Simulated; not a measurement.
# Where in k electrons pass: Co(0001) / one layer of Ru(0001) / Co(0001)

Electrons pass Co(0001) / one layer of Ru(0001) / Co(0001) along the stacking direction (PBE). Each point is one wave vector in the plane, which is kept on the way through; each spin is counted by itself, at 0.01 eV from the Fermi level. The mesh has 34 × 34 points. All parts share one lattice in the plane, so those that would have another are stretched or squeezed there. The atoms stand where they were built, without relaxation.

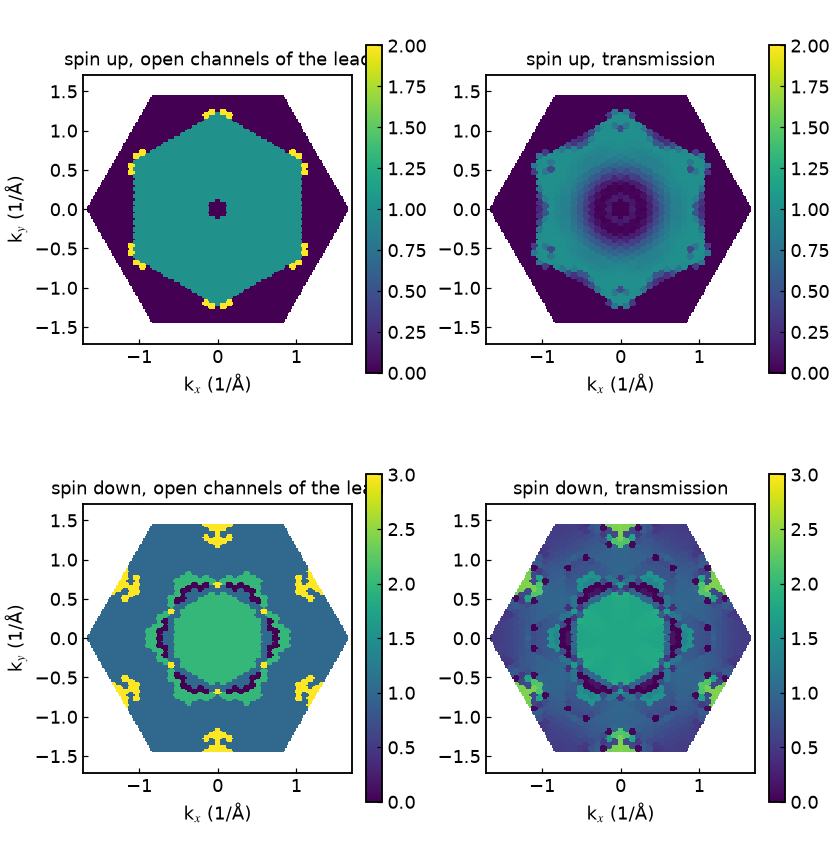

Averaged over the zone for spin up the lead offers 0.58 channels a cell and 0.40 passes, 69 %. Over 44 % of the zone the lead has no channel at this energy, so nothing can pass there. Averaged over the zone for spin down the lead offers 1.29 channels a cell and 0.97 passes, 75 %. Over 4 % of the zone the lead has no channel at this energy, so nothing can pass there.

Unless a measurement is named, the values are calculated.

Cost of the run (SCF and transmission, PBE, spin-polarised, Co9Ru, 10 atoms, k-mesh 17×17×2, cutoff 420 eV): 4 min of wall time on 8 threads of Intel Xeon at 2.70GHz, shared host.
